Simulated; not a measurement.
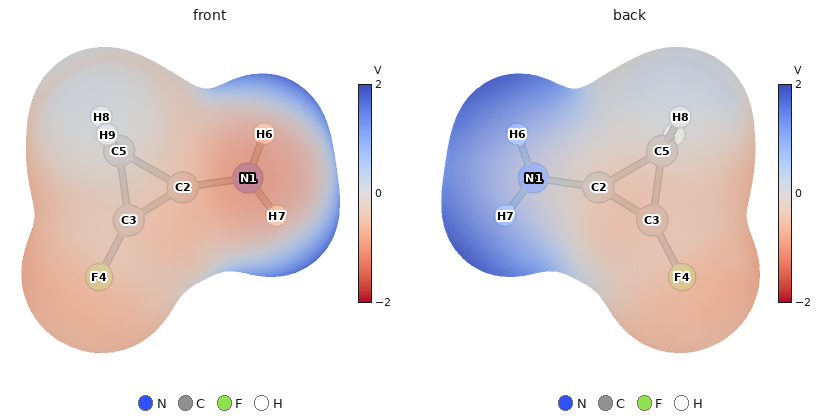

Figure 1: C$_{3}$H$_{4}$FN (SMILES NC1=C(F)C1). The molecular electrostatic potential painted on the density surface at 0.001 e/bohr³, seen from the front and from behind; the colour scale runs from red (negative) to blue (positive).

Computed with RKS LDA/6-31G*.

Input

```
crystal:
  periodic: [false, false, false]
  atoms:
    - { symbol: "N", position_ang: [-0.9771, 0.8934, -0.2853] }
    - { symbol: C, position_ang: [0.094, 0.4859, 0.341] }
    - { symbol: C, position_ang: [1.0949, -0.1962, -0.1768] }
    - { symbol: F, position_ang: [1.2209, -0.478, -1.4808] }
    - { symbol: C, position_ang: [0.3083, -0.8572, 0.8046] }
    - { symbol: H, position_ang: [-1.71792, 1.28112, 0.40215] }
    - { symbol: H, position_ang: [-1.46743, 0.15628, -0.78664] }
    - { symbol: H, position_ang: [-0.3237, -1.6016, 0.4614] }
    - { symbol: H, position_ang: [0.7254, -0.9353, 1.8539] }
basis:
  gaussian: { orbitals: "6-31G*" }
hamiltonian:
  xc: lda
relax:
  f_tol: 0.015
  max_steps: 40
output:
  orbitals: {}
```

Launched as:

```sh
dft run input.yaml --threads 1 --pin off --max-ram 2048MiB --backend cpu --events-out ev --progress --plain --runs-dir out
```

The fields are those of the relaxed geometry.

Q: Which sites attract a positive test charge, and which a negative one?

A: A positive charge is drawn to the negative regions and a negative charge to the positive ones. The most negative region (about −1.0 V, or −23 kcal/mol for a unit charge) lies over N1, the most positive (about +1.8 V, or +42 kcal/mol for a unit charge) over H6 and H7. N1 is a likely acceptor of a hydrogen bond.

Time and hardware: the LDA/6-31G* relaxation behind this (9 atoms in its input) took 25 s of wall time on one thread of Arm Neoverse V1, with a peak memory of 0.15 GiB. The host was shared, and the program was a development build.
